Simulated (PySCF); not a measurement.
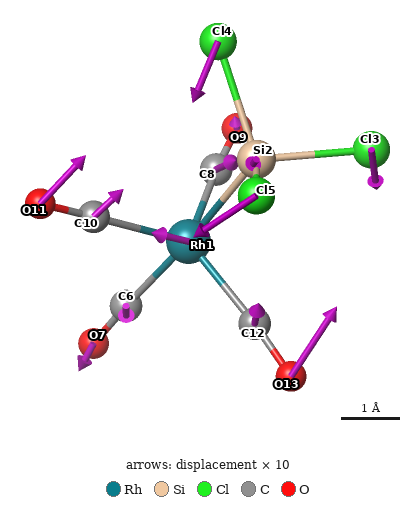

A relaxation of RhSiC₄O₄Cl₃. The starting structure is drawn; purple arrows show the displacements, 10 times their true length. The two geometries are superimposed by the best rigid fit.

A ball-and-stick model, seen from a free direction.

The start comes from GFN2-xTB. Its atoms were then displaced at random by about 0.03 Å.

The calculation used PBE0-D3(BJ)/def2-SVP geometry optimisation, gas phase in PySCF. 

Describe the change and its energy.

Answer. Over 7 geometry steps the energy falls by 0.470 eV. The largest move after the best rigid fit is that of O13, 0.15 Å. By element the largest moves are O 0.15 Å, Cl 0.14 Å, C 0.10 Å, Rh 0.08 Å, Si 0.04 Å. Some distances before and after: Rh1–C10 2.057 → 1.947 Å, Si2–Cl4 2.139 → 2.065 Å, Rh1–C6 1.910 → 1.964 Å, Rh1–Si2 2.427 → 2.376 Å. Bond angles that change, for instance: Si2–Rh1–C6 173.9° → 179.6°, Rh1–C6–O7 174.4° → 179.8°, C6–Rh1–C10 90.1° → 95.4°.

Run time: the PBE0-D3(BJ)/def2-SVP geometry optimisation behind this (13 atoms in its input) took 6.5 min on one thread of Arm Neoverse V2, with a peak memory of 1.3 GiB. The host was shared with other jobs.
